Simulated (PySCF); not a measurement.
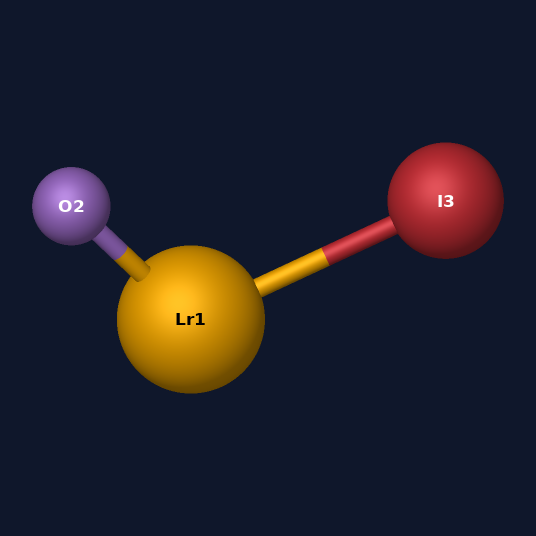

Every bond is drawn as one stick. The species is neutral and a spin singlet. The computed structure is the end point of a PBE0/RSC97/def2-SVP with core potentials optimisation. Method: PBE0/RSC97/def2-SVP, core potentials on I, Lr (PySCF 2.14.0).

List the Mayer bond orders of Lr1–O2, Lr1–I3.

```json
{"bond": "Lr1–O2", "Mayer order": "2.32", "length (Å)": "1.828"}
{"bond": "Lr1–I3", "Mayer order": "1.17", "length (Å)": "2.809"}
```

The search tried a few shapes and spins; others may lie lower.

The PySCF run behind this (3 atoms in its input) needed 71 s of wall time on 4 threads (processor not recorded).
